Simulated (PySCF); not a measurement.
NMR shielding calculation, with input and output: C₆H₇F₃O

System: C₆H₇F₃O.
Method: GIAO PBE0/pcSseg-1 NMR shielding, non-relativistic, IEF-PCM acetone (PySCF 2.14.0).

The geometry comes from this level: PBE0-D3(BJ)/def2-SVP. It belongs to a series of runs on one base structure; here: solvent acetone. Figures and captions count atoms from 1; the log counts them from 0 in places.

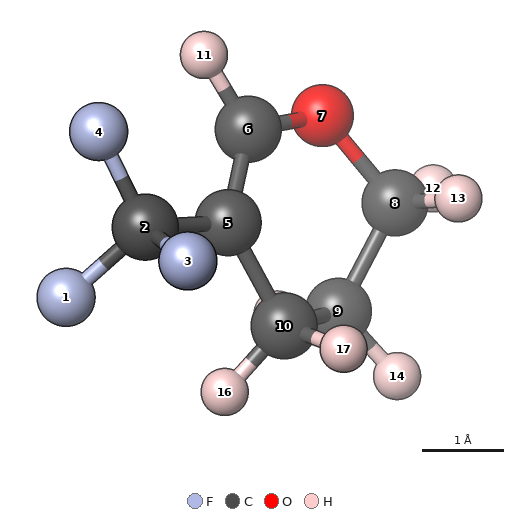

The input geometry (ball-and-stick view, seen at an oblique angle; atoms are numbered from 1 in the order of the input).

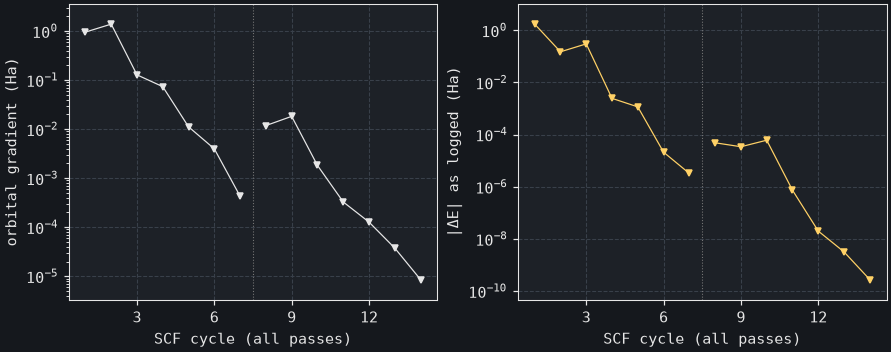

Convergence of the self-consistent field: orbital gradient and size of the energy change against the SCF cycle. The dotted line marks the change from a coarse to the final integration grid. The first 7 cycles use a coarse grid, the final grid takes over at cycle 8, and the field converges after 14 cycles in all.

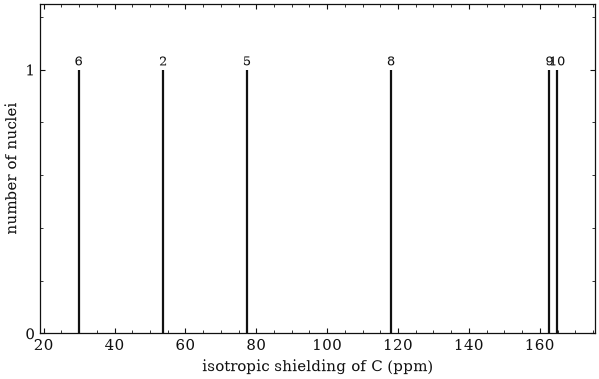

Isotropic shieldings of the carbon nuclei in this fixed geometry, labelled by atom number; shielding grows to the right, so chemical shift grows to the left. The least shielded is C6 (29.8 ppm), the most shielded C10 (164.9 ppm).

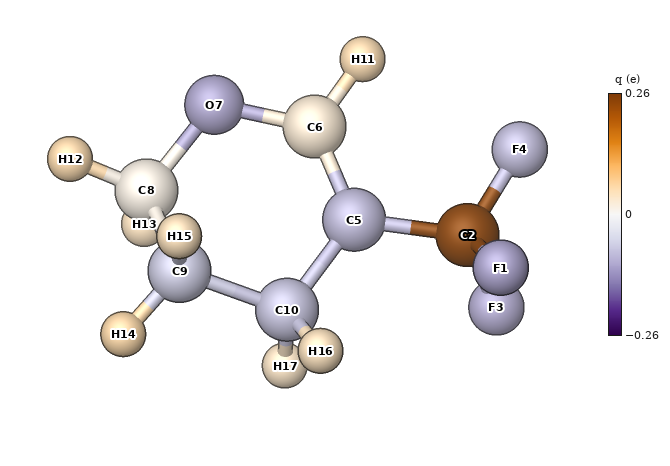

Hirshfeld charges, as the colour of each atom (ball-and-stick view, seen at a tilt; atoms are numbered from 1 in the order of the input). By element: F −0.11 to −0.09, C −0.09 to +0.25, O −0.11 and H +0.04 to +0.06 e.

The input and output of the run follow.

### Input file
```
{"job": {"kind": "nmr", "xc": "PBE0", "basis": "pcSseg-1", "solvent": "acetone", "pop": true}, "charge": 0, "multiplicity": 1}
F      2.886589    -0.455020     0.577950
C      2.225491     0.497686    -0.101457
F      2.632490     0.391626    -1.377198
F      2.655197     1.678699     0.353963
C      0.752054     0.331254     0.015830
C      0.002743     1.309832     0.552287
O     -1.326845     1.278356     0.676761
C     -1.991793     0.217031     0.007036
C     -1.251576    -1.098074     0.150242
C      0.152151    -0.971584    -0.428901
H      0.434510     2.232104     0.946748
H     -2.999799     0.174147     0.440870
H     -2.087534     0.488049    -1.060702
H     -1.821678    -1.895558    -0.349460
H     -1.195102    -1.358969     1.219887
H      0.787732    -1.803513    -0.085393
H      0.133097    -1.033037    -1.531231
```

The first line tells a small driver script what to run in PySCF; the rest is the geometry in Å.

### The program's output
```
coarse grid: 15200 points
cycle   1  E = -606.6721065275  dE =  1.727e+00  |g| = 9.543e-01  |ddm| = 3.795e+00
cycle   2  E = -606.5223230098  dE =  1.498e-01  |g| = 1.388e+00  |ddm| = 1.387e+00
cycle   3  E = -606.8238744501  dE = -3.016e-01  |g| = 1.281e-01  |ddm| = 9.084e-01
cycle   4  E = -606.8263242210  dE = -2.450e-03  |g| = 7.356e-02  |ddm| = 1.570e-01
cycle   5  E = -606.8274814170  dE = -1.157e-03  |g| = 1.118e-02  |ddm| = 6.527e-02
cycle   6  E = -606.8275025894  dE = -2.117e-05  |g| = 3.971e-03  |ddm| = 1.104e-02
cycle   7  E = -606.8275058250  dE = -3.236e-06  |g| = 4.291e-04  |ddm| = 3.539e-03
final grid: 150872 points
cycle   8  E = -606.9165035990  dE = -4.848e-05  |g| = 1.184e-02  |ddm| = 3.381e-02
cycle   9  E = -606.9164693879  dE =  3.421e-05  |g| = 1.827e-02  |ddm| = 2.074e-02
cycle  10  E = -606.9165303007  dE = -6.091e-05  |g| = 1.823e-03  |ddm| = 1.330e-02
cycle  11  E = -606.9165310370  dE = -7.364e-07  |g| = 3.283e-04  |ddm| = 1.764e-03
cycle  12  E = -606.9165310570  dE = -1.995e-08  |g| = 1.275e-04  |ddm| = 3.752e-04
cycle  13  E = -606.9165310602  dE = -3.170e-09  |g| = 3.756e-05  |ddm| = 1.249e-04
cycle  14  E = -606.9165310604  dE = -2.742e-10  |g| = 8.555e-06  |ddm| = 3.324e-05
converged SCF energy = -606.9165310604

GIAO shielding tensors (ppm)
atom      isotropic    diamagn.    paramagn.     s11        s22        s33       span
  0 F      257.296     473.956    -216.659    167.879    256.941    347.069    179.191
  1 C       53.680     242.034    -188.354     51.058     52.958     57.024      5.966
  2 F      254.578     473.933    -219.354    166.474    253.959    343.302    176.827
  3 F      277.209     472.674    -195.465    189.042    284.547    358.037    168.995
  4 C       77.318     269.048    -191.731    -10.298     91.852    150.399    160.697
  5 C       29.819     247.345    -217.526    -72.266     47.681    114.041    186.307
  6 O      214.025     395.651    -181.627    107.470    190.870    343.734    236.264
  7 C      117.989     246.377    -128.388     93.350    105.436    155.181     61.831
  8 C      162.733     248.701     -85.967    155.474    161.244    171.481     16.007
  9 C      164.868     244.187     -79.319    157.185    162.577    174.843     17.657
 10 H       24.073      29.805      -5.732     20.242     23.825     28.151      7.909
 11 H       26.960      27.877      -0.917     22.310     26.339     32.230      9.920
 12 H       27.478      29.542      -2.064     23.069     26.319     33.047      9.978
 13 H       29.396      28.794       0.602     24.628     27.141     36.419     11.791
 14 H       29.517      30.266      -0.748     25.091     27.661     35.801     10.710
 15 H       29.138      29.699      -0.562     23.594     29.091     34.729     11.134
 16 H       29.050      29.627      -0.577     24.037     27.752     35.361     11.324
```

### Summary

- outcome: converged
- total energy: −606.916531 hartree
- HOMO: −6.89 eV
- LUMO: 0.20 eV
- dipole moment: 3.93 D
- isotropic shielding, F: 254.6 to 277.2 ppm
- isotropic shielding, C: 29.8 to 164.9 ppm
- isotropic shielding, O: 214.0 ppm
- isotropic shielding, H: 24.1 to 29.5 ppm
- hardware: 1 CPU thread, shared host
- wall time: 1.7 min
- peak memory: 1 GiB
